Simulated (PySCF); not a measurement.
## Excited-state calculation, with input and output: C₃H₆ClFSi

System: C₃H₆ClFSi.
Method: TDDFT PBE0/aug-cc-pVDZ, vertical, gas phase, core orbitals frozen in the response (PySCF 2.14.0).

The geometry comes from this level: PBE0-D3(BJ)/def2-SVP.

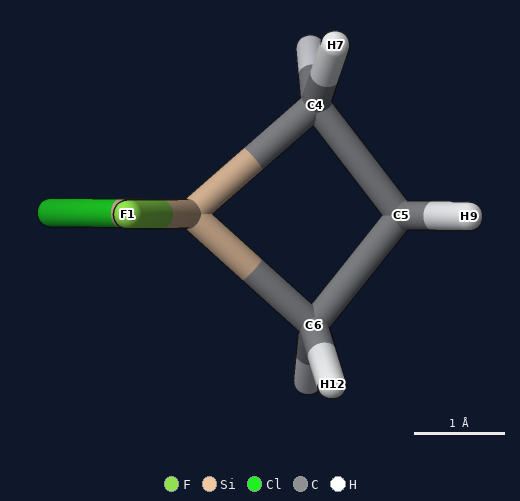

**Figure 1.** The input geometry (stick view, seen at a tilt; atoms are numbered from 1 in the order of the input).

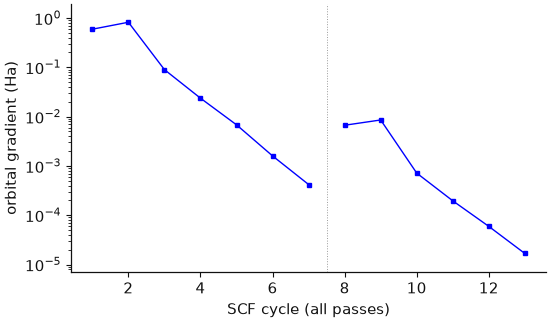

**Figure 2.** Convergence of the self-consistent field: orbital gradient against the SCF cycle. The dotted line marks the change from a coarse to the final integration grid. The first 7 cycles use a coarse grid, the final grid takes over at cycle 8, and the field converges after 13 cycles in all.

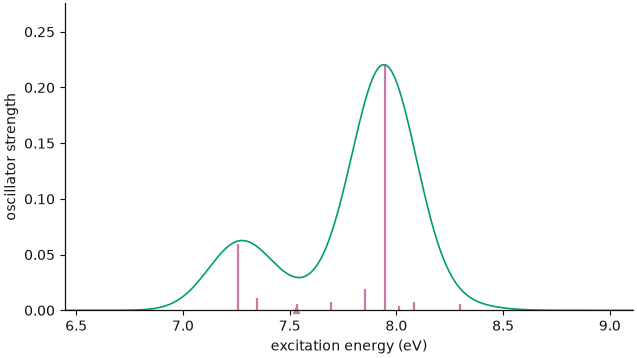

**Figure 3.** Computed excitations as sticks (degenerate states added up, dark ones marked on the axis), with a Gaussian envelope of 0.35 eV full width at half maximum, scaled to the tallest. Of the 10 states the lowest lies at 7.26 eV (f = 0.060); the strongest line is at 7.95 eV, or 156 nm (f = 0.221).

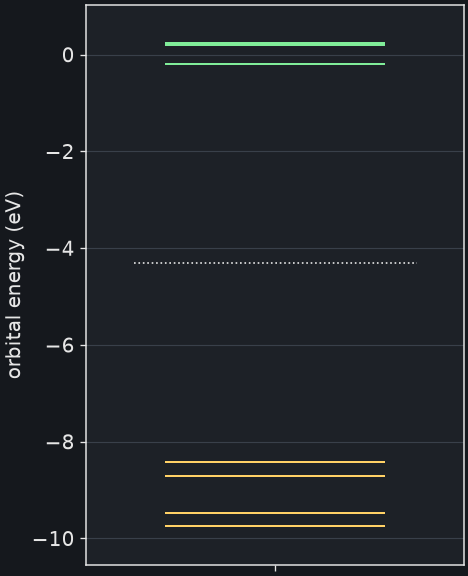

**Figure 4.** Orbital energies near the frontier; the dotted line parts filled from empty levels, and levels within 0.02 eV of each other stand side by side. Highest filled −8.42 eV, lowest empty −0.18 eV, 8.24 eV apart.

The input that produced these results follows, with the program's output.

**Input**
```
{"job": {"kind": "uv", "xc": "PBE0", "basis": "aug-cc-pVDZ"}, "charge": 0, "multiplicity": 1}
F      2.444693     0.140997     0.759685
Si     1.215562    -0.001464    -0.290665
Cl     2.079225    -0.162898    -2.154499
C     -0.115535    -1.224279     0.173169
C     -1.073520     0.003075     0.325683
C     -0.177064     1.220900    -0.075027
H      0.046498    -1.797312     1.097710
H     -0.413974    -1.926252    -0.618851
H     -1.442072     0.099233     1.357351
H     -1.953833    -0.085902    -0.327229
H     -0.507312     1.745580    -0.982890
H     -0.039223     1.965478     0.722762
```

The first line tells a small driver script what to run in PySCF; the rest is the geometry in Å.

Command:
```bash
OMP_NUM_THREADS=1 python <driver script> task.json out
```

**Log**
```
coarse grid: 11312 points
cycle   1  E = -967.0012453481  dE =  6.200e-01  |g| = 5.928e-01  |ddm| = 7.980e+00
cycle   2  E = -966.9504342669  dE =  5.081e-02  |g| = 8.205e-01  |ddm| = 2.476e+00
cycle   3  E = -967.0743238738  dE = -1.239e-01  |g| = 8.973e-02  |ddm| = 1.273e+00
cycle   4  E = -967.0759106782  dE = -1.587e-03  |g| = 2.366e-02  |ddm| = 2.036e-01
cycle   5  E = -967.0760335859  dE = -1.229e-04  |g| = 6.817e-03  |ddm| = 6.128e-02
cycle   6  E = -967.0760459945  dE = -1.241e-05  |g| = 1.596e-03  |ddm| = 1.821e-02
cycle   7  E = -967.0760466607  dE = -6.662e-07  |g| = 4.197e-04  |ddm| = 4.402e-03
final grid: 101136 points
cycle   8  E = -967.0934522011  dE = -2.108e-05  |g| = 6.684e-03  |ddm| = 1.663e-01
cycle   9  E = -967.0934446362  dE =  7.565e-06  |g| = 8.551e-03  |ddm| = 3.820e-02
cycle  10  E = -967.0934642140  dE = -1.958e-05  |g| = 7.151e-04  |ddm| = 1.956e-02
cycle  11  E = -967.0934643170  dE = -1.030e-07  |g| = 1.959e-04  |ddm| = 1.506e-03
cycle  12  E = -967.0934643230  dE = -6.008e-09  |g| = 5.935e-05  |ddm| = 3.838e-04
cycle  13  E = -967.0934643237  dE = -6.967e-10  |g| = 1.674e-05  |ddm| = 1.375e-04
converged SCF energy = -967.0934643237

Static polarisability (au): isotropic 71.854, principal 62.944 67.382 85.237

Singlet excitations
state   eV       nm        f      main configurations
  1   7.2585    170.8   0.05959   H->L 0.93
  2   7.3476    168.7   0.01063   H->L+1 0.47, H->L+2 0.32, H->L+4 0.14
  3   7.5282    164.7   0.00095   H-1->L 0.87
  4   7.5361    164.5   0.00593   H->L+2 0.51, H->L+1 0.36
  5   7.6945    161.1   0.00708   H-1->L+1 0.56, H-1->L+2 0.29
  6   7.8527    157.9   0.01954   H->L+3 0.86
  7   7.9457    156.0   0.22051   H-1->L+2 0.59, H-1->L+1 0.31
  8   8.0144    154.7   0.00421   H->L+4 0.79, H->L+2 0.09
  9   8.0818    153.4   0.00722   H-1->L+3 0.92
 10   8.2966    149.4   0.00546   H-2->L 0.37, H-1->L+4 0.36

Triplet excitations (Tamm-Dancoff, eV): 6.8510 7.0712 7.2106 7.2751
```

**Results in brief**

```json
{"quantity": "outcome", "value": "converged"}
{"quantity": "total energy", "value": "−967.093464 hartree"}
{"quantity": "HOMO", "value": "−8.42 eV"}
{"quantity": "LUMO", "value": "−0.18 eV"}
{"quantity": "dipole moment", "value": "2.59 D"}
{"quantity": "mean polarisability", "value": "71.85 a.u."}
{"quantity": "lowest singlet excitation", "value": "7.26 eV"}
{"quantity": "hardware", "value": "1 CPU thread, shared host"}
{"quantity": "wall time", "value": "35 s"}
{"quantity": "peak memory", "value": "0.84 GiB"}
```

Hardware: one thread of Arm Neoverse V1. The machine was shared with other jobs.
